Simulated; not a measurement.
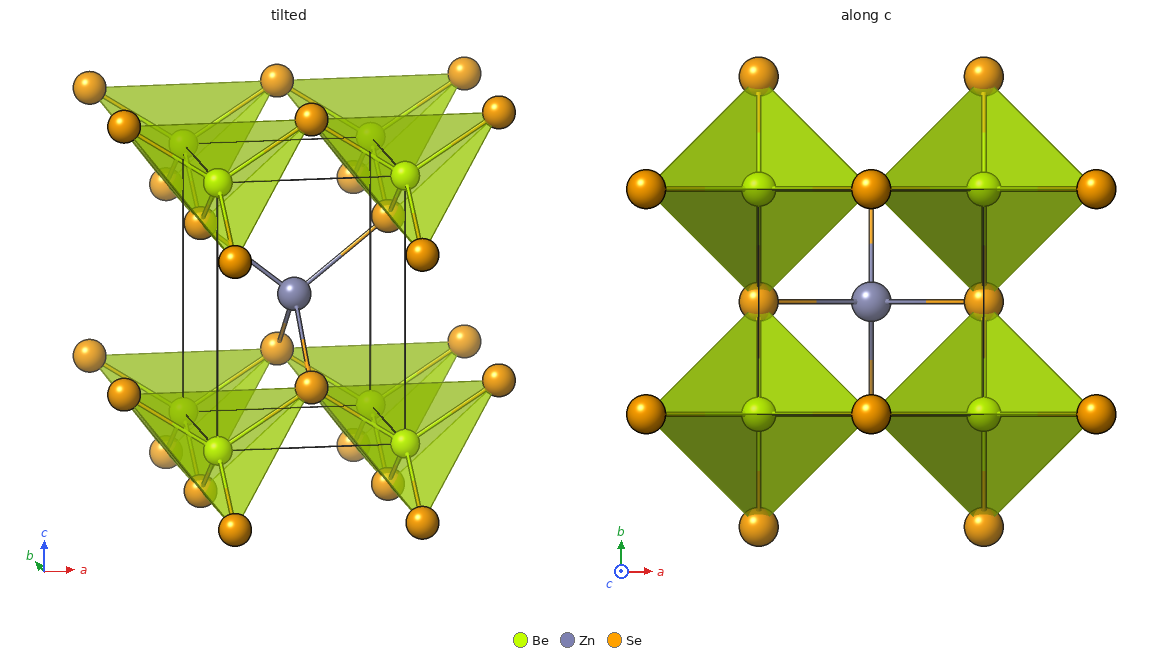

Polyhedral drawing of the structure, looking slightly off an axis and along the c axis. The edges of the conventional unit cell are marked. Some neighbours outside the box are added.

BeZnSe$_{2}$, space group P-4m2 (No. 115), a = 3.837 Å, b = 3.837 Å, c = 5.516 Å, α = 90.00°, β = 90.00°, γ = 90.00°. The cell started as a structure type filled with these elements by a generator (whether the compound takes this form wasn't checked). Earlier steps of the study may have refined or changed the cell and positions. The program was used for an electronic-structure calculation on it.

This one geometry was computed with an electronic-structure code (DFT, plane waves, PAW) at three levels of theory: PBEsol, PBE and r2SCAN.

Which level gives the highest pressure at this volume, and what does that say about its equilibrium volume?

Highest: PBE (0.0 GPa), which points to the largest equilibrium volume. Lowest, with the smallest volume: PBEsol (-2.7 GPa). Levels within 0.5 GPa of each other can't be told apart.

How does the band gap change with the level of theory?

PBEsol: a gap of 2.15 eV, direct; PBE: a gap of 2.27 eV, direct; r2SCAN: a gap of 2.88 eV, direct.

Collect the results in a table.

| level | cutoff (eV) | k-mesh of the run's cell | gap (eV) | pressure (GPa) |
| --- | --- | --- | --- | --- |
| PBEsol | 420 | 8×8×6 | 2.15 | -2.7 |
| PBE | 420 | 8×8×6 | 2.27 | 0.0 |
| r2SCAN | 500 | 8×8×6 | 2.88 | -1.6 |

Gaps are taken on the k-mesh, the band path or extra points of each run.

Wall-clock times with 4 atoms in the input: PBEsol single point, 2 min; PBE single point, 2.1 min; r2SCAN single point, 4.1 min. They ran on one thread of AMD EPYC 7R43 (Zen 3). Launch command: `dft run input.yaml --threads 1 --pin off --max-ram 2560MiB --backend cpu --events-out ev --progress --plain --runs-dir out`. This isn't a like-for-like benchmark. The hosts were shared with other jobs. The program was a development build.
